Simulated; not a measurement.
# BF2HO: molecular dynamics, part 2 of 2

The plan is to follow the molecule's vibrations and see whether its bonds hold. The start is relaxed first. Runs: 100 steps of 0.5 fs at constant energy (fourth-order Milne integrator), with velocities drawn for 50 K; 100 steps of 1 fs under a Langevin thermostat at 3000 K; 100 steps of 0.5 fs at constant energy, with velocities drawn for 300 K. SMILES of the start: OB(F)F.

RKS PBE/STO-3G. The steps go on from the part before.

## (10) Frames from the trajectory

Extended XYZ, with forces in eV/Å:

```xyz
5
time_fs=12.0 T=2453 dE=0.6492
B    -0.052   -0.046    0.021    2.310    0.299    3.208
O     0.011   -0.060    1.428    4.676    1.005   -3.084
H    -0.684   -0.267    2.051   -3.304   -0.847    1.204
F     1.051    0.138   -0.731    0.645   -0.067    0.769
F    -1.147   -0.084   -0.627   -4.327   -0.391   -2.097
5
time_fs=25.0 T=1154 dE=2.0476
B     0.014    0.100    0.113   -0.948   -1.031   -4.492
O     0.170   -0.118    1.509   -6.457    0.098   -1.268
H    -1.167   -0.198    1.467    5.117    0.065    0.984
F     1.067    0.275   -0.760   -1.032    0.056    1.581
F    -1.260   -0.124   -0.664    3.319    0.812    3.195
5
time_fs=38.0 T=2602 dE=0.6344
B    -0.130    0.168   -0.052    4.923    0.918    5.083
O     0.169    0.079    1.415   -3.924   -0.540   -0.463
H    -0.847   -0.153    1.897    3.188    0.623   -1.662
F     0.979    0.584   -0.685   -0.343   -0.046   -0.831
F    -1.254   -0.152   -0.534   -3.844   -0.955   -2.126
5
time_fs=50.0 T=2246 dE=1.2949
B    -0.051    0.267    0.092   -4.095   -0.110   -7.056
O     0.163    0.273    1.358    5.293    2.520    4.079
H    -0.562   -0.235    1.606   -5.421   -3.624    3.561
F     0.894    0.790   -0.669    0.193    0.161   -1.463
F    -1.402   -0.164   -0.372    4.030    1.053    0.880
5
time_fs=62.0 T=2583 dE=1.3930
B    -0.346    0.381    0.050    7.992    3.086    5.106
O     0.201    0.497    1.572   -3.003   -3.267   -2.776
H    -0.242   -0.451    1.960    0.755    2.430   -0.493
F     0.737    0.928   -0.646   -2.708   -0.825   -0.327
F    -1.450   -0.147   -0.275   -3.037   -1.424   -1.510
5
time_fs=75.0 T=3016 dE=1.7005
B    -0.381    0.565    0.413   -2.785   -3.486   -5.536
O     0.152    0.781    1.633    0.560   -0.740    2.719
H     0.232    0.018    2.366   -0.948    1.143   -1.531
F     0.393    0.926   -0.647    0.067    0.849    0.539
F    -1.549   -0.179   -0.322    3.107    2.234    3.808
5
time_fs=88.0 T=3631 dE=1.3570
B    -0.587    0.422    0.390    4.376    4.596    0.593
O    -0.075    0.976    1.708   -1.638    0.454   -4.457
H     0.073    0.265    2.364   -0.090   -2.345    1.832
F     0.072    1.059   -0.656    0.715   -0.089    1.179
F    -1.623   -0.105   -0.176   -3.363   -2.616    0.853
5
time_fs=100.0 T=3138 dE=1.0390
B    -0.548    0.560    0.290   -6.311   -1.801    2.844
O    -0.403    1.074    1.634   -0.065   -2.884    1.276
H    -0.768    0.294    2.363    0.823    2.260   -2.546
F    -0.071    1.262   -0.679    1.500    0.936   -2.040
F    -1.804   -0.214    0.048    4.053    1.489    0.466
```

Reading of run 2. Against a set 3000 K the second half averages 3359 K with a spread of 766 K. The bonds all hold.

## (11) Run 3

100 steps of 0.5 fs at constant energy, with velocities drawn for 300 K, from the relaxed start.

input.yaml

```yaml
crystal:
  periodic: [false, false, false]
  atoms:
    - { symbol: B, position_ang: [-0.006391, -0.026353, 0.010981] }
    - { symbol: O, position_ang: [0.046106, -0.113962, 1.412157] }
    - { symbol: H, position_ang: [-0.932152, -0.173569, 1.72501] }
    - { symbol: F, position_ang: [1.157815, 0.062973, -0.648462] }
    - { symbol: F, position_ang: [-1.174877, -0.03049, -0.662586] }
basis:
  gaussian: { orbitals: STO-3G }
hamiltonian:
  xc: pbe
md:
  timestep: 0.5
  n_steps: 100
  ensemble: nve
  temperature: 300.0
  initial_velocities: maxwell_boltzmann
  seed: 271732
```

Run with:

```sh
> dft run input.yaml --threads 1 --pin off --max-ram 2048MiB --backend cpu --events-out ev --progress --plain --runs-dir out
```

Standard output, shortened:

```text
Warning: RAYON_NUM_THREADS=1 ignored (pool sized by the plan → 1); use --threads N
[...]
Functional definition: PBE
[...]
317 factors; integrals over basis functions are off by at most 1.2e-5 eV
[...]
mean field -8053.30582822 eV, -295.9535304602 hartree, gradient 6.4e-5 eV, S^2 0.000000; 0 other end points of the search recorded, 0 dependent functions left out
[...]
reference -8053.30584150 eV, -295.9535309483 hartree; 16, 16 occupied and 5, 5 virtual orbitals, 317 factors
md step     0: t =     0.00 fs  T =   300.0 K  F+E_penalty+E_count = -8053.30582822 eV  E_kin = 0.116334 eV  conserved = -8053.18949422 eV  (22 SCF iters)
[...]
md step    12: t =     6.00 fs  T =   153.8 K  F+E_penalty+E_count = -8053.24870126 eV  E_kin = 0.059653 eV  conserved = -8053.18904811 eV  (26 SCF iters)
[...]
md step    24: t =    12.00 fs  T =   110.6 K  F+E_penalty+E_count = -8053.23204512 eV  E_kin = 0.042901 eV  conserved = -8053.18914400 eV  (27 SCF iters)
[...]
md step    36: t =    18.00 fs  T =    79.1 K  F+E_penalty+E_count = -8053.22003956 eV  E_kin = 0.030655 eV  conserved = -8053.18938502 eV  (21 SCF iters)
[...]
md step    48: t =    24.00 fs  T =   102.6 K  F+E_penalty+E_count = -8053.22894288 eV  E_kin = 0.039802 eV  conserved = -8053.18914053 eV  (26 SCF iters)
md step    49: t =    24.50 fs  T =    98.9 K  F+E_penalty+E_count = -8053.22737993 eV  E_kin = 0.038338 eV  conserved = -8053.18904240 eV  (26 SCF iters)
md step    50: t =    25.00 fs  T =   101.8 K  F+E_penalty+E_count = -8053.22847082 eV  E_kin = 0.039467 eV  conserved = -8053.18900374 eV  (26 SCF iters)
```

## (12) More of the same log: dynamics from the start

Output, continued, shortened:

```text
md step    51: t =    25.50 fs  T =   112.9 K  F+E_penalty+E_count = -8053.23282884 eV  E_kin = 0.043793 eV  conserved = -8053.18903612 eV  (26 SCF iters)
[...]
md step    63: t =    31.50 fs  T =   236.8 K  F+E_penalty+E_count = -8053.28125503 eV  E_kin = 0.091813 eV  conserved = -8053.18944204 eV  (25 SCF iters)
[...]
md step    75: t =    37.50 fs  T =   179.7 K  F+E_penalty+E_count = -8053.25888540 eV  E_kin = 0.069669 eV  conserved = -8053.18921667 eV  (26 SCF iters)
[...]
md step    87: t =    43.50 fs  T =   172.1 K  F+E_penalty+E_count = -8053.25579077 eV  E_kin = 0.066733 eV  conserved = -8053.18905822 eV  (21 SCF iters)
[...]
md step    99: t =    49.50 fs  T =   133.3 K  F+E_penalty+E_count = -8053.24105714 eV  E_kin = 0.051695 eV  conserved = -8053.18936240 eV  (27 SCF iters)
[...]
md step   100: t =    50.00 fs  T =   134.6 K  F+E_penalty+E_count = -8053.24160697 eV  E_kin = 0.052207 eV  conserved = -8053.18939968 eV  (22 SCF iters)
Total energy: -8053.24162003 eV, -295.9511708530 hartree
Atom 0 at    -0.026877    -0.025164     0.037416 Å, force     0.312761     0.038403    -0.856770 eV/Å
Atom 1 at     0.080366    -0.104862     1.437352 Å, force    -0.721784    -0.238740    -0.250101 eV/Å
Atom 2 at    -0.883243    -0.331189     1.727386 Å, force     0.052475     0.162837     0.329710 eV/Å
Atom 3 at     1.127174     0.056441    -0.641038 Å, force     0.281979     0.118830     0.010638 eV/Å
Atom 4 at    -1.164025    -0.023935    -0.706394 Å, force     0.074570    -0.081330     0.766523 eV/Å
Dipole moment:    -0.265555    -0.056763     0.096595 e Å
```

Run time: 63 s. Hardware: 1 thread of Arm Neoverse V2, shared host; peak memory 0.073 GiB.

## (13) The trajectory

The trajectory, every 8 steps (energies from step 0):

```
time (fs)  T (K)  potential energy change (meV/atom)  total energy change (meV/atom)
      0.0    300                                 0.0                            0.00
      4.0    226                                 5.7                            0.02
      8.0    146                                12.0                            0.06
     12.0    111                                14.8                            0.07
     16.0     47                                19.7                            0.10
     20.0     60                                18.7                            0.09
     24.0    103                                15.4                            0.07
     28.0    192                                 8.4                            0.03
     32.0    234                                 5.1                            0.01
     36.0    197                                 8.0                            0.03
     40.0    194                                 8.2                            0.04
     44.0    175                                 9.7                            0.07
     48.0    116                                14.4                            0.10
     50.0    135                                12.8                            0.02
```

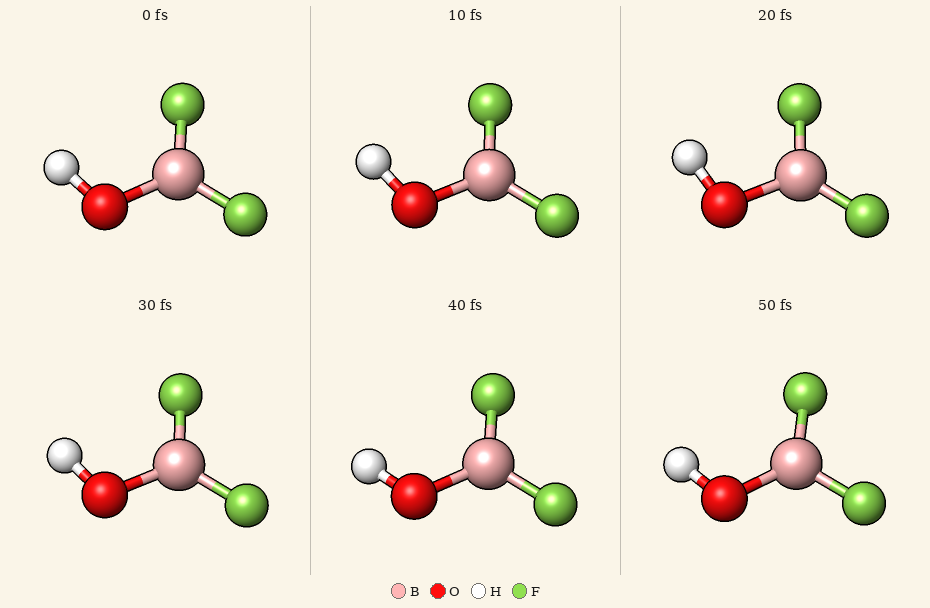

The system at six times, viewed from a chosen angle. Sticks join atoms within a bonding distance in each frame.

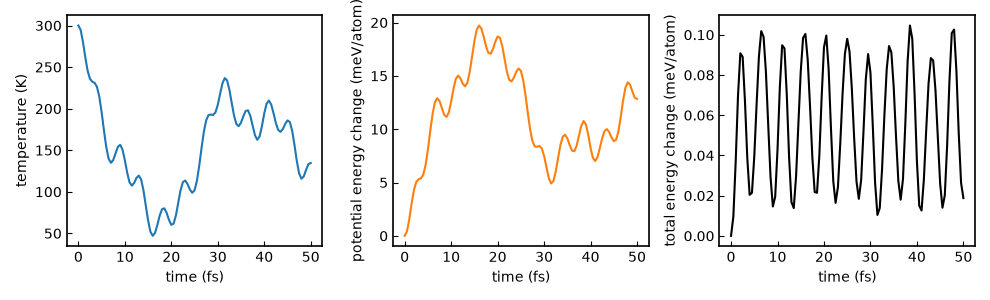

Time series of the run, each on its own scale.

## (14) Frames from the trajectory

Positions (Å) and forces (eV/Å):

```xyz
5
time_fs=6.0 T=154 dE=0.0571
B    -0.005   -0.036    0.013    0.837    0.259   -1.037
O     0.023   -0.120    1.395   -0.477    0.104    1.244
H    -0.968   -0.064    1.734    0.896   -0.172   -0.465
F     1.184    0.070   -0.660   -1.172   -0.213    0.654
F    -1.181   -0.032   -0.638   -0.085    0.021   -0.396
5
time_fs=12.5 T=117 dE=0.0713
B     0.020   -0.038   -0.012   -0.526    0.175    0.533
O     0.005   -0.124    1.394    1.336    0.091   -0.112
H    -0.961    0.001    1.675   -0.703   -0.120    0.050
F     1.192    0.072   -0.661   -0.418   -0.201    0.106
F    -1.188   -0.034   -0.619    0.311    0.056   -0.578
5
time_fs=19.0 T=75 dE=0.0876
B     0.029   -0.034   -0.022   -0.757    0.022    1.058
O     0.005   -0.124    1.397    0.848    0.174   -0.524
H    -0.991   -0.012    1.580   -0.551   -0.157    0.357
F     1.191    0.071   -0.660    0.103   -0.118   -0.290
F    -1.190   -0.034   -0.612    0.357    0.079   -0.601
5
time_fs=25.0 T=102 dE=0.0774
B     0.015   -0.029   -0.002    0.521    0.085   -0.471
O     0.012   -0.119    1.394   -1.133    0.097    0.564
H    -1.032   -0.099    1.566    1.171   -0.137    0.233
F     1.190    0.068   -0.662   -0.625   -0.100    0.202
F    -1.185   -0.033   -0.617    0.066    0.054   -0.528
5
time_fs=31.0 T=230 dE=0.0271
B     0.012   -0.021    0.008   -0.178   -0.038   -0.466
O     0.015   -0.113    1.397    0.903   -0.020    0.436
H    -0.958   -0.226    1.671   -0.480    0.013    0.105
F     1.178    0.063   -0.662   -0.385    0.021    0.270
F    -1.178   -0.031   -0.631    0.140    0.025   -0.344
5
time_fs=37.5 T=180 dE=0.0469
B     0.003   -0.015    0.006   -0.570   -0.281    0.749
O     0.028   -0.107    1.414    1.391    0.114   -0.437
H    -0.892   -0.331    1.766   -0.868    0.008   -0.078
F     1.160    0.058   -0.657    0.210    0.152    0.029
F    -1.169   -0.029   -0.654   -0.163    0.006   -0.262
5
time_fs=44.0 T=175 dE=0.0487
B    -0.023   -0.018    0.023    0.737   -0.120   -0.119
O     0.058   -0.103    1.428   -0.988   -0.439    0.088
H    -0.904   -0.378    1.752    0.820    0.458   -0.279
F     1.143    0.056   -0.651   -0.120    0.147    0.229
F    -1.163   -0.026   -0.682   -0.449   -0.046    0.081
5
time_fs=50.0 T=135 dE=0.0642
B    -0.027   -0.025    0.037    0.313    0.038   -0.857
O     0.080   -0.105    1.437   -0.722   -0.239   -0.250
H    -0.883   -0.331    1.727    0.052    0.163    0.330
F     1.127    0.056   -0.641    0.282    0.119    0.011
F    -1.164   -0.024   -0.706    0.075   -0.081    0.766
```

On run 3: The temperature starts at 300 K and averages 177 K in the second half, where it ranges from 102 to 237 K. About half is expected from a start at a minimum: kinetic energy passes into potential energy until both shares match. The total energy strays from its start by at most 0.10 meV/atom, 0.9 % of the mean kinetic energy, so a step of 0.5 fs is short enough over this time. The bonding pattern survives the run.

## (15) What came out

What follows sums up all 2 parts.

| quantity | value |
| --- | --- |
| relaxation of the start | 5 moves, 0.108 eV lower |
| run 1: length | 100 steps of 0.5 fs |
| run 1: temperature, first and last step | 50 and 32 K |
| run 1: temperature, second half | mean 24 K, from 7 to 46 K |
| run 1: potential energy, second half | +2 meV/atom from this run's first step |
| run 1: largest change of the total energy | 0.00 meV/atom |
| run 1: bonds formed or broken | 0 |
| run 2: length | 100 steps of 1 fs |
| run 2: temperature, first and last step | 2400 and 3138 K |
| run 2: temperature, second half | mean 3359 K, from 1949 to 4960 K |
| run 2: potential energy, second half | +259 meV/atom from this run's first step |
| run 2: bonds formed or broken | 0 |
| run 3: length | 100 steps of 0.5 fs |
| run 3: temperature, first and last step | 300 and 135 K |
| run 3: temperature, second half | mean 177 K, from 102 to 237 K |
| run 3: potential energy, second half | +10 meV/atom from this run's first step |
| run 3: largest change of the total energy | 0.10 meV/atom |
| run 3: bonds formed or broken | 0 |

**Reading.** Mean temperatures of the second halves: 24 K, 3359 K, 177 K. No bond formed or broke in any run. 50 fs on 5 atoms is far too short and small for converged averages. The nuclei move classically, without zero-point motion, which matters most for hydrogen. The basis is very small, so the numbers are rough.
